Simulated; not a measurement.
# Single-point calculation of C$_{4}$H$_{8}$S$_{2}$

System: C$_{4}$H$_{8}$S$_{2}$ (1,3-dithiane), SMILES C1CSCSC1.
Method: CCSD(T)/6-31G, RHF.

The geometry comes from this level: PBE0-D4/def2-TZVP.

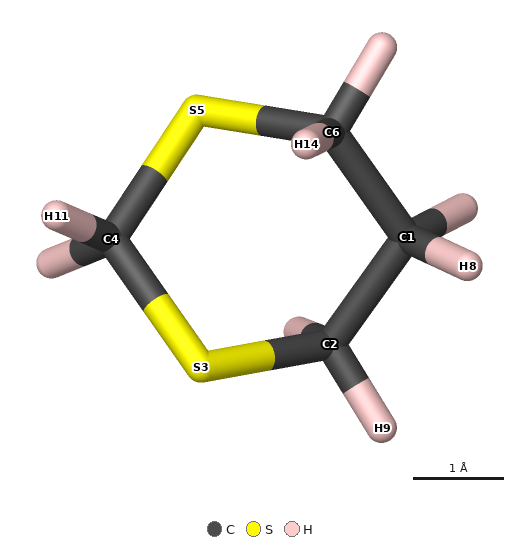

Figure 1. The input geometry (stick view, seen at a tilt; atoms are numbered from 1 in the order of the input). Bond lengths as drawn: C–C 1.53 Å, C–H 1.09 Å and C–S 1.80 to 1.81 Å.

The input
```yaml
crystal:
  periodic: [false, false, false]
  atoms:
    - symbol: C
      position_ang: [0.200700, 1.300440, 0.332340]
    - symbol: C
      position_ang: [-0.573850, 0.859700, -0.905910]
    - symbol: S
      position_ang: [0.162040, -0.585950, -1.695790]
    - symbol: C
      position_ang: [-0.284080, -1.847070, -0.472420]
    - symbol: S
      position_ang: [-0.446170, -1.239960, 1.227590]
    - symbol: C
      position_ang: [0.725270, 0.130620, 1.159440]
    - symbol: H
      position_ang: [-0.457220, 1.922660, 0.947630]
    - symbol: H
      position_ang: [1.051620, 1.921570, 0.034450]
    - symbol: H
      position_ang: [-0.586050, 1.643760, -1.664650]
    - symbol: H
      position_ang: [-1.610780, 0.626060, -0.660090]
    - symbol: H
      position_ang: [0.491120, -2.613000, -0.533970]
    - symbol: H
      position_ang: [-1.244620, -2.301280, -0.722250]
    - symbol: H
      position_ang: [0.903460, 0.426390, 2.194490]
    - symbol: H
      position_ang: [1.668560, -0.243920, 0.759150]
basis:
  gaussian:
    orbitals: 6-31G
correlation:
  method: ccsd_t
  frozen_orbitals: {C: 1, H: 0, S: 5}
scf:
  omitted_lower_state_checks: [cluster_reference, increment]
output: {orbitals: {seedname: orbitals}}
```

Machine: 1 thread of Arm Neoverse V2, 112 GiB of memory available, shared host.

Launch command:
```bash
dft run input.yaml --threads 1 --pin off --max-ram 3480MiB --events-out events.jsonl --progress --plain --runs-dir runs
```

The program's output
```
Functional definition: HF
  name "HF"
  exchange = exact_x
  correlation = 0
these checks for a lower state are left out or cut short: cluster_reference, increment
1044 factors; integrals over basis functions are off by at most 1.7e-4 eV
mean field evaluation 1: about -25876.4232 eV, gradient 2.1e1 eV
mean field evaluation 2: about -25876.4223 eV, gradient 2.1e1 eV
mean field evaluation 4: about -25878.0294 eV, gradient 2.6e0 eV
mean field evaluation 8: about -25878.0491 eV, gradient 1.0e-2 eV
mean field -25878.04911439 eV, -951.0007641820 hartree, gradient 1.5e-6 eV, S^2 0.000000; 0 other end points of the search recorded, 0 dependent functions left out
14 core orbitals not correlated: weight in the atoms' cores, before any rotation towards them, 1.000 or more for the frozen orbitals, at most 0.000 for the correlated occupied ones
reference -25878.04911439 eV, -951.0007641820 hartree; 18, 18 occupied and 46, 46 virtual orbitals, 1044 factors
second order -12.83602806 eV of doubles, -0.00000000 eV of singles
cycle   1  -13.82796676 eV  change   -9.9e-1 eV  update   9.3e-2
cycle   2  -14.33286599 eV  change   -5.0e-1 eV  update   3.1e-2
cycle   3  -14.43007842 eV  change   -9.7e-2 eV  update   1.1e-2
cycle   4  -14.43679166 eV  change   -6.7e-3 eV  update   2.8e-3
cycle   5  -14.43751173 eV  change   -7.2e-4 eV  update   8.0e-4
cycle   6  -14.43725375 eV  change    2.6e-4 eV  update   2.6e-4
cycle   7  -14.43719072 eV  change    6.3e-5 eV  update   8.9e-5
cycle   8  -14.43718661 eV  change    4.1e-6 eV  update   3.3e-5
perturbative correction -0.37995420 eV, -0.0139630592 hartree
Total energy: -25892.86625519 eV, -951.5452840632 hartree
Checks for a lower state left out: cluster_reference, increment
```

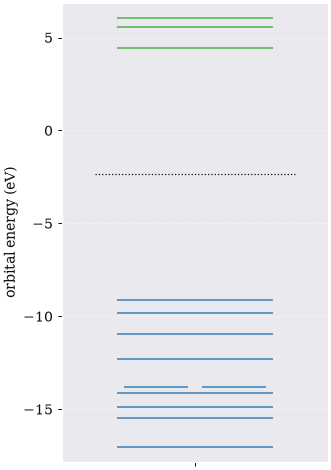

Figure 2. Orbital energies near the frontier (SCF reference); the dotted line parts filled from empty levels, and levels within 0.02 eV of each other stand side by side. Highest filled −9.11 eV, lowest empty 4.45 eV, 13.56 eV apart.

Summary

```tsv
quantity	value
outcome	converged
total energy	−951.545284 hartree
SCF energy	−951.000764 hartree
MP2 energy	−951.472480 hartree
CCSD energy	−951.531321 hartree
correlation energy	−0.544520 hartree
(T) correction	−0.013963 hartree
basis functions	78
T1 diagnostic	0.009
SCF solution under orbital rotations	stable
HOMO of the SCF reference	−9.11 eV
LUMO of the SCF reference	4.45 eV
wall time	6.9 s
peak memory	0.25 GiB
```
